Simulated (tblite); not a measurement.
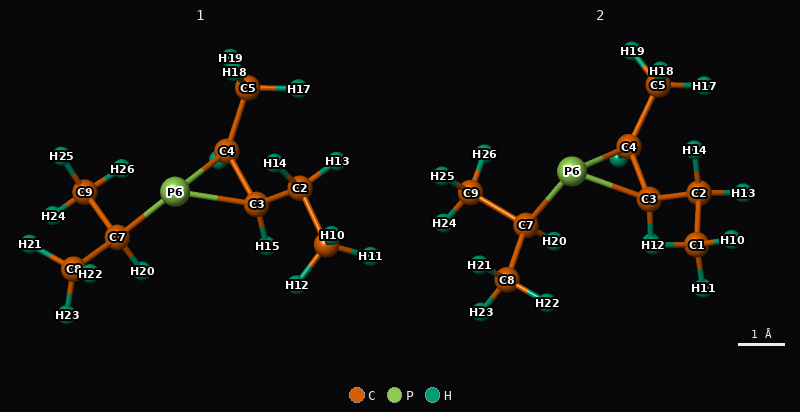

Two geometries of C8H17P, drawn at one scale. One is the start of a relaxation, the other its converged end. The picture is a ball-and-stick view, seen at a tilt.

Method: GFN2-xTB geometry optimisation, gas phase (tblite). 

Question: Which of the two is the end point?

Answer: Structure 2 is the relaxed one. After 183 geometry steps the energy has fallen by 21.0 kcal/mol. The largest move after the best rigid fit is that of an H atom, 1.68 Å. Largest moves by element: H 1.68 Å, C 0.81 Å, P 0.45 Å. Some distances before and after: C–H 1.129 → 1.089 Å, C–P 1.855 → 1.888 Å, C–C 1.506 → 1.526 Å, C–H 1.106 → 1.089 Å. Bond angles that change, for instance: C–P–C 117.2° → 99.3°, C–P–C 111.6° → 99.8°, C–C–P 113.2° → 119.1°. Groups turn about C–C by about 40°, C–P by about 35°, C–C by about 35°.
